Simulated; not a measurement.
# Molecular dynamics of SnH₄O (part 1 of 4)

System: SnH₄O.
Method: RKS r2SCAN/def2-SVP.

It belongs to a series of runs on one base structure; here: dynamics from the start.

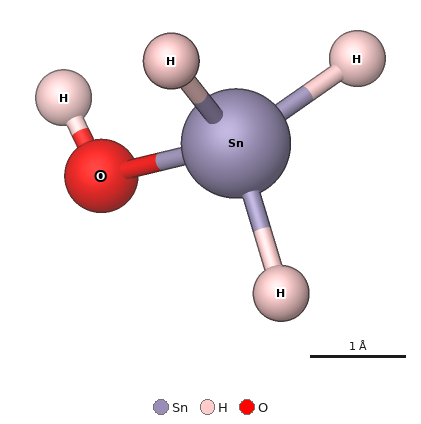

*The input geometry (ball-and-stick view, seen at a tilt). Sticks mark near contacts.*

Bond lengths as drawn: H–O 0.97 Å, H–Sn 1.71 to 1.72 Å and O–Sn 2.00 Å.

Summary:

```json
{"quantity": "outcome", "value": "finished"}
{"quantity": "mean temperature over the second half", "value": "247 K"}
{"quantity": "trajectory", "value": "300 steps, 150 fs"}
{"quantity": "ensemble", "value": "nve"}
{"quantity": "temperature in the input", "value": "500.0 K"}
{"quantity": "time step", "value": "0.5 fs"}
{"quantity": "potential energy (last step)", "value": "−7942.1804 eV"}
{"quantity": "mean-field energy (last step)", "value": "−7942.1804 eV"}
{"quantity": "largest force (length of the vector) (last step)", "value": "2.767 eV/Å"}
{"quantity": "hardware", "value": "1 thread of Intel Xeon (Granite Rapids), 32 GiB of memory available, shared host"}
{"quantity": "wall time", "value": "5.4 min"}
{"quantity": "peak memory", "value": "0.12 GiB"}
```

So short a trajectory is not equilibrated.

Input:
```yaml
crystal:
  periodic: [false, false, false]
  atoms:
    - { symbol: Sn, position_ang: [0.048543, 0.017453, 0.072275] }
    - { symbol: H, position_ang: [0.10502, 0.075516, 1.788558] }
    - { symbol: H, position_ang: [1.601577, -0.010646, -0.630855] }
    - { symbol: H, position_ang: [-0.927234, 1.289103, -0.546264] }
    - { symbol: O, position_ang: [-0.712485, -1.7372, -0.501784] }
    - { symbol: H, position_ang: [-1.595122, -1.878825, -0.13373] }
basis:
  gaussian: { orbitals: def2-SVP }
hamiltonian:
  xc: r2scan
md:
  timestep: 0.5
  n_steps: 300
  ensemble: nve
  temperature: 500.0
  initial_velocities: maxwell_boltzmann
  seed: 591372
```

Launch command:
```bash
dft run input.yaml --threads 1 --pin off --max-ram 2048MiB --backend cpu --events-out ev --progress --plain --runs-dir out
```

The program's output:
```
Engine: dft, x86_64-unknown-linux-gnu
Functional definition: r2SCAN
  parameter k0 = 0.174
  parameter k1 = 0.065
  parameter a1 = 4.9479
  exchange = r2scan_x(k0 = k0, k1 = k1, a1 = a1)
  correlation = r2scan_c
666 factors; their error is unknown
mean field evaluation 1: about -7937.0481 eV, gradient 5.4e1 eV
mean field evaluation 2: about -7888.3096 eV, gradient 1.5e2 eV
mean field evaluation 4: about -7942.3219 eV, gradient 4.0e0 eV
mean field evaluation 8: about -7942.3746 eV, gradient 3.7e-2 eV
mean field -7942.36392786 eV, -291.8764908212 hartree, gradient 4.5e-5 eV, S^2 0.000000; 0 other end points of the search recorded, 0 dependent functions left out
the calculation of the forces begins
reference -7942.36393861 eV, -291.8764912161 hartree; 17, 17 occupied and 43, 43 virtual orbitals, 666 factors
md step     0: t =     0.00 fs  T =   500.0 K  F+E_penalty+E_count = -7942.36392786 eV  E_kin = 0.258520 eV  conserved = -7942.10540786 eV  (23 SCF iters)
these checks for a lower state are left out or cut short: starts, cluster_reference, orbital_swaps, neighbouring_geometries, increment
666 factors; their error is unknown
mean field evaluation 16: about -7942.3569 eV, gradient 1.9e0 eV
mean field -7942.35147602 eV, -291.8760332245 hartree, gradient 1.2e-5 eV, S^2 0.000000; 0 other end points of the search recorded, 0 dependent functions left out
the calculation of the forces begins
reference -7942.35148676 eV, -291.8760336192 hartree; 17, 17 occupied and 43, 43 virtual orbitals, 666 factors
md step     1: t =     0.50 fs  T =   476.3 K  F+E_penalty+E_count = -7942.35147602 eV  E_kin = 0.246244 eV  conserved = -7942.10523241 eV  (25 SCF iters)
[... from here on the SCF iterations and repeated set-up lines of each step are left out, up to the last step ...]
md step     2: t =     1.00 fs  T =   413.8 K  F+E_penalty+E_count = -7942.31832323 eV  E_kin = 0.213950 eV  conserved = -7942.10437302 eV  (25 SCF iters)
md step     3: t =     1.50 fs  T =   338.4 K  F+E_penalty+E_count = -7942.27819628 eV  E_kin = 0.174941 eV  conserved = -7942.10325508 eV  (25 SCF iters)
md step     4: t =     2.00 fs  T =   281.5 K  F+E_penalty+E_count = -7942.24822310 eV  E_kin = 0.145571 eV  conserved = -7942.10265228 eV  (26 SCF iters)
md step     5: t =     2.50 fs  T =   260.3 K  F+E_penalty+E_count = -7942.23756617 eV  E_kin = 0.134593 eV  conserved = -7942.10297296 eV  (25 SCF iters)
md step     6: t =     3.00 fs  T =   266.4 K  F+E_penalty+E_count = -7942.24156274 eV  E_kin = 0.137742 eV  conserved = -7942.10382095 eV  (25 SCF iters)
md step     7: t =     3.50 fs  T =   276.4 K  F+E_penalty+E_count = -7942.24734894 eV  E_kin = 0.142887 eV  conserved = -7942.10446216 eV  (25 SCF iters)
md step     8: t =     4.00 fs  T =   271.0 K  F+E_penalty+E_count = -7942.24462409 eV  E_kin = 0.140103 eV  conserved = -7942.10452069 eV  (25 SCF iters)
md step     9: t =     4.50 fs  T =   246.7 K  F+E_penalty+E_count = -7942.23165792 eV  E_kin = 0.127546 eV  conserved = -7942.10411182 eV  (25 SCF iters)
md step    10: t =     5.00 fs  T =   213.8 K  F+E_penalty+E_count = -7942.21407459 eV  E_kin = 0.110523 eV  conserved = -7942.10355128 eV  (25 SCF iters)
md step    11: t =     5.50 fs  T =   187.9 K  F+E_penalty+E_count = -7942.20023989 eV  E_kin = 0.097138 eV  conserved = -7942.10310223 eV  (25 SCF iters)
md step    12: t =     6.00 fs  T =   182.2 K  F+E_penalty+E_count = -7942.19709393 eV  E_kin = 0.094192 eV  conserved = -7942.10290223 eV  (26 SCF iters)
md step    13: t =     6.50 fs  T =   202.7 K  F+E_penalty+E_count = -7942.20778109 eV  E_kin = 0.104786 eV  conserved = -7942.10299500 eV  (25 SCF iters)
md step    14: t =     7.00 fs  T =   246.5 K  F+E_penalty+E_count = -7942.23080643 eV  E_kin = 0.127437 eV  conserved = -7942.10336916 eV  (26 SCF iters)
md step    15: t =     7.50 fs  T =   302.2 K  F+E_penalty+E_count = -7942.26019581 eV  E_kin = 0.156229 eV  conserved = -7942.10396672 eV  (25 SCF iters)
md step    16: t =     8.00 fs  T =   351.8 K  F+E_penalty+E_count = -7942.28654589 eV  E_kin = 0.181892 eV  conserved = -7942.10465378 eV  (25 SCF iters)
md step    17: t =     8.50 fs  T =   375.5 K  F+E_penalty+E_count = -7942.29934724 eV  E_kin = 0.194163 eV  conserved = -7942.10518388 eV  (26 SCF iters)
md step    18: t =     9.00 fs  T =   359.2 K  F+E_penalty+E_count = -7942.29097424 eV  E_kin = 0.185743 eV  conserved = -7942.10523158 eV  (25 SCF iters)
md step    19: t =     9.50 fs  T =   303.6 K  F+E_penalty+E_count = -7942.26157267 eV  E_kin = 0.156978 eV  conserved = -7942.10459441 eV  (26 SCF iters)
md step    20: t =    10.00 fs  T =   228.5 K  F+E_penalty+E_count = -7942.22166295 eV  E_kin = 0.118155 eV  conserved = -7942.10350835 eV  (26 SCF iters)
md step    21: t =    10.50 fs  T =   165.2 K  F+E_penalty+E_count = -7942.18808638 eV  E_kin = 0.085401 eV  conserved = -7942.10268494 eV  (26 SCF iters)
md step    22: t =    11.00 fs  T =   136.6 K  F+E_penalty+E_count = -7942.17336850 eV  E_kin = 0.070635 eV  conserved = -7942.10273318 eV  (26 SCF iters)
md step    23: t =    11.50 fs  T =   142.0 K  F+E_penalty+E_count = -7942.17694756 eV  E_kin = 0.073438 eV  conserved = -7942.10350949 eV  (26 SCF iters)
md step    24: t =    12.00 fs  T =   160.3 K  F+E_penalty+E_count = -7942.18718748 eV  E_kin = 0.082890 eV  conserved = -7942.10429773 eV  (26 SCF iters)
md step    25: t =    12.50 fs  T =   168.6 K  F+E_penalty+E_count = -7942.19174170 eV  E_kin = 0.087189 eV  conserved = -7942.10455287 eV  (26 SCF iters)
md step    26: t =    13.00 fs  T =   157.9 K  F+E_penalty+E_count = -7942.18591166 eV  E_kin = 0.081660 eV  conserved = -7942.10425208 eV  (26 SCF iters)
md step    27: t =    13.50 fs  T =   135.1 K  F+E_penalty+E_count = -7942.17353840 eV  E_kin = 0.069849 eV  conserved = -7942.10368945 eV  (26 SCF iters)
md step    28: t =    14.00 fs  T =   115.5 K  F+E_penalty+E_count = -7942.16287417 eV  E_kin = 0.059703 eV  conserved = -7942.10317090 eV  (26 SCF iters)
md step    29: t =    14.50 fs  T =   114.1 K  F+E_penalty+E_count = -7942.16185910 eV  E_kin = 0.058978 eV  conserved = -7942.10288159 eV  (26 SCF iters)
md step    30: t =    15.00 fs  T =   139.5 K  F+E_penalty+E_count = -7942.17504124 eV  E_kin = 0.072150 eV  conserved = -7942.10289162 eV  (26 SCF iters)
md step    31: t =    15.50 fs  T =   191.6 K  F+E_penalty+E_count = -7942.20227960 eV  E_kin = 0.099079 eV  conserved = -7942.10320039 eV  (26 SCF iters)
md step    32: t =    16.00 fs  T =   260.9 K  F+E_penalty+E_count = -7942.23867353 eV  E_kin = 0.134914 eV  conserved = -7942.10375992 eV  (26 SCF iters)
md step    33: t =    16.50 fs  T =   330.6 K  F+E_penalty+E_count = -7942.27538937 eV  E_kin = 0.170927 eV  conserved = -7942.10446202 eV  (25 SCF iters)
md step    34: t =    17.00 fs  T =   380.0 K  F+E_penalty+E_count = -7942.30155283 eV  E_kin = 0.196451 eV  conserved = -7942.10510167 eV  (25 SCF iters)
md step    35: t =    17.50 fs  T =   391.2 K  F+E_penalty+E_count = -7942.30764261 eV  E_kin = 0.202269 eV  conserved = -7942.10537364 eV  (25 SCF iters)
md step    36: t =    18.00 fs  T =   358.2 K  F+E_penalty+E_count = -7942.29022014 eV  E_kin = 0.185223 eV  conserved = -7942.10499670 eV  (25 SCF iters)
md step    37: t =    18.50 fs  T =   293.8 K  F+E_penalty+E_count = -7942.25588830 eV  E_kin = 0.151885 eV  conserved = -7942.10400318 eV  (25 SCF iters)
md step    38: t =    19.00 fs  T =   226.9 K  F+E_penalty+E_count = -7942.22026550 eV  E_kin = 0.117323 eV  conserved = -7942.10294245 eV  (25 SCF iters)
md step    39: t =    19.50 fs  T =   187.5 K  F+E_penalty+E_count = -7942.19952122 eV  E_kin = 0.096963 eV  conserved = -7942.10255836 eV  (25 SCF iters)
md step    40: t =    20.00 fs  T =   186.6 K  F+E_penalty+E_count = -7942.19953765 eV  E_kin = 0.096473 eV  conserved = -7942.10306466 eV  (25 SCF iters)
md step    41: t =    20.50 fs  T =   210.6 K  F+E_penalty+E_count = -7942.21282061 eV  E_kin = 0.108892 eV  conserved = -7942.10392835 eV  (25 SCF iters)
md step    42: t =    21.00 fs  T =   235.3 K  F+E_penalty+E_count = -7942.22611085 eV  E_kin = 0.121640 eV  conserved = -7942.10447097 eV  (25 SCF iters)
md step    43: t =    21.50 fs  T =   243.7 K  F+E_penalty+E_count = -7942.23046820 eV  E_kin = 0.126023 eV  conserved = -7942.10444564 eV  (25 SCF iters)
md step    44: t =    22.00 fs  T =   234.8 K  F+E_penalty+E_count = -7942.22543522 eV  E_kin = 0.121406 eV  conserved = -7942.10402932 eV  (26 SCF iters)
md step    45: t =    22.50 fs  T =   219.1 K  F+E_penalty+E_count = -7942.21682165 eV  E_kin = 0.113299 eV  conserved = -7942.10352247 eV  (25 SCF iters)
md step    46: t =    23.00 fs  T =   211.0 K  F+E_penalty+E_count = -7942.21222833 eV  E_kin = 0.109081 eV  conserved = -7942.10314741 eV  (25 SCF iters)
md step    47: t =    23.50 fs  T =   221.4 K  F+E_penalty+E_count = -7942.21746252 eV  E_kin = 0.114451 eV  conserved = -7942.10301151 eV  (25 SCF iters)
md step    48: t =    24.00 fs  T =   254.3 K  F+E_penalty+E_count = -7942.23464832 eV  E_kin = 0.131503 eV  conserved = -7942.10314504 eV  (25 SCF iters)
md step    49: t =    24.50 fs  T =   305.8 K  F+E_penalty+E_count = -7942.26162672 eV  E_kin = 0.158094 eV  conserved = -7942.10353295 eV  (25 SCF iters)
md step    50: t =    25.00 fs  T =   363.8 K  F+E_penalty+E_count = -7942.29220619 eV  E_kin = 0.188091 eV  conserved = -7942.10411474 eV  (26 SCF iters)
md step    51: t =    25.50 fs  T =   411.0 K  F+E_penalty+E_count = -7942.31726849 eV  E_kin = 0.212517 eV  conserved = -7942.10475162 eV  (26 SCF iters)
md step    52: t =    26.00 fs  T =   429.3 K  F+E_penalty+E_count = -7942.32715974 eV  E_kin = 0.221965 eV  conserved = -7942.10519508 eV  (26 SCF iters)
md step    53: t =    26.50 fs  T =   407.2 K  F+E_penalty+E_count = -7942.31567206 eV  E_kin = 0.210535 eV  conserved = -7942.10513702 eV  (26 SCF iters)
md step    54: t =    27.00 fs  T =   348.5 K  F+E_penalty+E_count = -7942.28461236 eV  E_kin = 0.180188 eV  conserved = -7942.10442477 eV  (26 SCF iters)
md step    55: t =    27.50 fs  T =   275.2 K  F+E_penalty+E_count = -7942.24562750 eV  E_kin = 0.142274 eV  conserved = -7942.10335314 eV  (26 SCF iters)
md step    56: t =    28.00 fs  T =   217.9 K  F+E_penalty+E_count = -7942.21531460 eV  E_kin = 0.112681 eV  conserved = -7942.10263377 eV  (26 SCF iters)
md step    57: t =    28.50 fs  T =   197.0 K  F+E_penalty+E_count = -7942.20463690 eV  E_kin = 0.101846 eV  conserved = -7942.10279072 eV  (26 SCF iters)
md step    58: t =    29.00 fs  T =   208.5 K  F+E_penalty+E_count = -7942.21137757 eV  E_kin = 0.107778 eV  conserved = -7942.10359973 eV  (25 SCF iters)
md step    59: t =    29.50 fs  T =   230.1 K  F+E_penalty+E_count = -7942.22332047 eV  E_kin = 0.118968 eV  conserved = -7942.10435289 eV  (26 SCF iters)
md step    60: t =    30.00 fs  T =   239.8 K  F+E_penalty+E_count = -7942.22855683 eV  E_kin = 0.123991 eV  conserved = -7942.10456562 eV  (26 SCF iters)
md step    61: t =    30.50 fs  T =   229.7 K  F+E_penalty+E_count = -7942.22300430 eV  E_kin = 0.118752 eV  conserved = -7942.10425218 eV  (26 SCF iters)
md step    62: t =    31.00 fs  T =   207.0 K  F+E_penalty+E_count = -7942.21072315 eV  E_kin = 0.107019 eV  conserved = -7942.10370391 eV  (26 SCF iters)
md step    63: t =    31.50 fs  T =   186.8 K  F+E_penalty+E_count = -7942.19977783 eV  E_kin = 0.096569 eV  conserved = -7942.10320909 eV  (26 SCF iters)
md step    64: t =    32.00 fs  T =   183.4 K  F+E_penalty+E_count = -7942.19775875 eV  E_kin = 0.094819 eV  conserved = -7942.10293968 eV  (26 SCF iters)
md step    65: t =    32.50 fs  T =   204.9 K  F+E_penalty+E_count = -7942.20890430 eV  E_kin = 0.105942 eV  conserved = -7942.10296201 eV  (26 SCF iters)
md step    66: t =    33.00 fs  T =   250.7 K  F+E_penalty+E_count = -7942.23287786 eV  E_kin = 0.129601 eV  conserved = -7942.10327690 eV  (26 SCF iters)
md step    67: t =    33.50 fs  T =   311.1 K  F+E_penalty+E_count = -7942.26469097 eV  E_kin = 0.160853 eV  conserved = -7942.10383814 eV  (26 SCF iters)
md step    68: t =    34.00 fs  T =   369.4 K  F+E_penalty+E_count = -7942.29552001 eV  E_kin = 0.190986 eV  conserved = -7942.10453437 eV  (25 SCF iters)
md step    69: t =    34.50 fs  T =   405.2 K  F+E_penalty+E_count = -7942.31465606 eV  E_kin = 0.209505 eV  conserved = -7942.10515069 eV  (25 SCF iters)
md step    70: t =    35.00 fs  T =   401.7 K  F+E_penalty+E_count = -7942.31304701 eV  E_kin = 0.207677 eV  conserved = -7942.10537044 eV  (25 SCF iters)
md step    71: t =    35.50 fs  T =   354.4 K  F+E_penalty+E_count = -7942.28817434 eV  E_kin = 0.183258 eV  conserved = -7942.10491683 eV  (25 SCF iters)
md step    72: t =    36.00 fs  T =   278.6 K  F+E_penalty+E_count = -7942.24789016 eV  E_kin = 0.144028 eV  conserved = -7942.10386212 eV  (25 SCF iters)
md step    73: t =    36.50 fs  T =   204.9 K  F+E_penalty+E_count = -7942.20875321 eV  E_kin = 0.105938 eV  conserved = -7942.10281514 eV  (25 SCF iters)
md step    74: t =    37.00 fs  T =   162.8 K  F+E_penalty+E_count = -7942.18671628 eV  E_kin = 0.084188 eV  conserved = -7942.10252815 eV  (25 SCF iters)
md step    75: t =    37.50 fs  T =   160.6 K  F+E_penalty+E_count = -7942.18619963 eV  E_kin = 0.083057 eV  conserved = -7942.10314242 eV  (25 SCF iters)
md step    76: t =    38.00 fs  T =   181.8 K  F+E_penalty+E_count = -7942.19805603 eV  E_kin = 0.094009 eV  conserved = -7942.10404674 eV  (25 SCF iters)
md step    77: t =    38.50 fs  T =   200.7 K  F+E_penalty+E_count = -7942.20833814 eV  E_kin = 0.103783 eV  conserved = -7942.10455519 eV  (25 SCF iters)
md step    78: t =    39.00 fs  T =   201.3 K  F+E_penalty+E_count = -7942.20855549 eV  E_kin = 0.104090 eV  conserved = -7942.10446577 eV  (24 SCF iters)
md step    79: t =    39.50 fs  T =   184.2 K  F+E_penalty+E_count = -7942.19922508 eV  E_kin = 0.095231 eV  conserved = -7942.10399407 eV  (25 SCF iters)
md step    80: t =    40.00 fs  T =   161.7 K  F+E_penalty+E_count = -7942.18704605 eV  E_kin = 0.083590 eV  conserved = -7942.10345567 eV  (25 SCF iters)
md step    81: t =    40.50 fs  T =   149.1 K  F+E_penalty+E_count = -7942.18014380 eV  E_kin = 0.077070 eV  conserved = -7942.10307388 eV  (25 SCF iters)
md step    82: t =    41.00 fs  T =   157.6 K  F+E_penalty+E_count = -7942.18443493 eV  E_kin = 0.081479 eV  conserved = -7942.10295567 eV  (25 SCF iters)
md step    83: t =    41.50 fs  T =   190.7 K  F+E_penalty+E_count = -7942.20174468 eV  E_kin = 0.098614 eV  conserved = -7942.10313089 eV  (25 SCF iters)
md step    84: t =    42.00 fs  T =   243.0 K  F+E_penalty+E_count = -7942.22922862 eV  E_kin = 0.125648 eV  conserved = -7942.10358015 eV  (26 SCF iters)
md step    85: t =    42.50 fs  T =   300.8 K  F+E_penalty+E_count = -7942.25972928 eV  E_kin = 0.155504 eV  conserved = -7942.10422480 eV  (26 SCF iters)
md step    86: t =    43.00 fs  T =   344.9 K  F+E_penalty+E_count = -7942.28321435 eV  E_kin = 0.178330 eV  conserved = -7942.10488409 eV  (26 SCF iters)
md step    87: t =    43.50 fs  T =   357.0 K  F+E_penalty+E_count = -7942.28983216 eV  E_kin = 0.184578 eV  conserved = -7942.10525431 eV  (26 SCF iters)
md step    88: t =    44.00 fs  T =   328.2 K  F+E_penalty+E_count = -7942.27468167 eV  E_kin = 0.169671 eV  conserved = -7942.10501079 eV  (26 SCF iters)
md step    89: t =    44.50 fs  T =   267.6 K  F+E_penalty+E_count = -7942.24248248 eV  E_kin = 0.138381 eV  conserved = -7942.10410143 eV  (26 SCF iters)
md step    90: t =    45.00 fs  T =   202.6 K  F+E_penalty+E_count = -7942.20776234 eV  E_kin = 0.104738 eV  conserved = -7942.10302445 eV  (26 SCF iters)
md step    91: t =    45.50 fs  T =   163.3 K  F+E_penalty+E_count = -7942.18703212 eV  E_kin = 0.084450 eV  conserved = -7942.10258203 eV  (26 SCF iters)
md step    92: t =    46.00 fs  T =   162.4 K  F+E_penalty+E_count = -7942.18705151 eV  E_kin = 0.083957 eV  conserved = -7942.10309463 eV  (25 SCF iters)
md step    93: t =    46.50 fs  T =   186.1 K  F+E_penalty+E_count = -7942.20024010 eV  E_kin = 0.096200 eV  conserved = -7942.10403967 eV  (25 SCF iters)
md step    94: t =    47.00 fs  T =   207.9 K  F+E_penalty+E_count = -7942.21213681 eV  E_kin = 0.107489 eV  conserved = -7942.10464796 eV  (25 SCF iters)
md step    95: t =    47.50 fs  T =   209.2 K  F+E_penalty+E_count = -7942.21277247 eV  E_kin = 0.108171 eV  conserved = -7942.10460119 eV  (26 SCF iters)
md step    96: t =    48.00 fs  T =   189.2 K  F+E_penalty+E_count = -7942.20192375 eV  E_kin = 0.097840 eV  conserved = -7942.10408408 eV  (26 SCF iters)
md step    97: t =    48.50 fs  T =   161.3 K  F+E_penalty+E_count = -7942.18686149 eV  E_kin = 0.083411 eV  conserved = -7942.10345065 eV  (24 SCF iters)
md step    98: t =    49.00 fs  T =   143.4 K  F+E_penalty+E_count = -7942.17710102 eV  E_kin = 0.074124 eV  conserved = -7942.10297712 eV  (25 SCF iters)
md step    99: t =    49.50 fs  T =   149.3 K  F+E_penalty+E_count = -7942.17999005 eV  E_kin = 0.077188 eV  conserved = -7942.10280249 eV  (25 SCF iters)
md step   100: t =    50.00 fs  T =   184.4 K  F+E_penalty+E_count = -7942.19830296 eV  E_kin = 0.095338 eV  conserved = -7942.10296470 eV  (25 SCF iters)
md step   101: t =    50.50 fs  T =   243.8 K  F+E_penalty+E_count = -7942.22949687 eV  E_kin = 0.126060 eV  conserved = -7942.10343669 eV  (25 SCF iters)
md step   102: t =    51.00 fs  T =   313.3 K  F+E_penalty+E_count = -7942.26613477 eV  E_kin = 0.162004 eV  conserved = -7942.10413113 eV  (25 SCF iters)
md step   103: t =    51.50 fs  T =   372.4 K  F+E_penalty+E_count = -7942.29741435 eV  E_kin = 0.192545 eV  conserved = -7942.10486954 eV  (25 SCF iters)
md step   104: t =    52.00 fs  T =   400.0 K  F+E_penalty+E_count = -7942.31217985 eV  E_kin = 0.206822 eV  conserved = -7942.10535783 eV  (25 SCF iters)
md step   105: t =    52.50 fs  T =   383.6 K  F+E_penalty+E_count = -7942.30359007 eV  E_kin = 0.198332 eV  conserved = -7942.10525809 eV  (25 SCF iters)
md step   106: t =    53.00 fs  T =   328.1 K  F+E_penalty+E_count = -7942.27408784 eV  E_kin = 0.169645 eV  conserved = -7942.10444263 eV  (25 SCF iters)
md step   107: t =    53.50 fs  T =   258.2 K  F+E_penalty+E_count = -7942.23679776 eV  E_kin = 0.133502 eV  conserved = -7942.10329614 eV  (25 SCF iters)
md step   108: t =    54.00 fs  T =   206.4 K  F+E_penalty+E_count = -7942.20932253 eV  E_kin = 0.106715 eV  conserved = -7942.10260717 eV  (25 SCF iters)
md step   109: t =    54.50 fs  T =   192.0 K  F+E_penalty+E_count = -7942.20210905 eV  E_kin = 0.099247 eV  conserved = -7942.10286209 eV  (25 SCF iters)
md step   110: t =    55.00 fs  T =   208.4 K  F+E_penalty+E_count = -7942.21145728 eV  E_kin = 0.107731 eV  conserved = -7942.10372596 eV  (25 SCF iters)
md step   111: t =    55.50 fs  T =   231.7 K  F+E_penalty+E_count = -7942.22426006 eV  E_kin = 0.119812 eV  conserved = -7942.10444798 eV  (25 SCF iters)
md step   112: t =    56.00 fs  T =   240.6 K  F+E_penalty+E_count = -7942.22897317 eV  E_kin = 0.124378 eV  conserved = -7942.10459527 eV  (25 SCF iters)
md step   113: t =    56.50 fs  T =   228.6 K  F+E_penalty+E_count = -7942.22245355 eV  E_kin = 0.118210 eV  conserved = -7942.10424311 eV  (25 SCF iters)
md step   114: t =    57.00 fs  T =   204.4 K  F+E_penalty+E_count = -7942.20937414 eV  E_kin = 0.105676 eV  conserved = -7942.10369770 eV  (25 SCF iters)
md step   115: t =    57.50 fs  T =   182.9 K  F+E_penalty+E_count = -7942.19779642 eV  E_kin = 0.094568 eV  conserved = -7942.10322870 eV  (25 SCF iters)
md step   116: t =    58.00 fs  T =   177.8 K  F+E_penalty+E_count = -7942.19492587 eV  E_kin = 0.091942 eV  conserved = -7942.10298352 eV  (25 SCF iters)
md step   117: t =    58.50 fs  T =   196.5 K  F+E_penalty+E_count = -7942.20459119 eV  E_kin = 0.101577 eV  conserved = -7942.10301450 eV  (24 SCF iters)
md step   118: t =    59.00 fs  T =   237.8 K  F+E_penalty+E_count = -7942.22625241 eV  E_kin = 0.122933 eV  conserved = -7942.10331961 eV  (26 SCF iters)
md step   119: t =    59.50 fs  T =   292.3 K  F+E_penalty+E_count = -7942.25500423 eV  E_kin = 0.151152 eV  conserved = -7942.10385239 eV  (25 SCF iters)
```
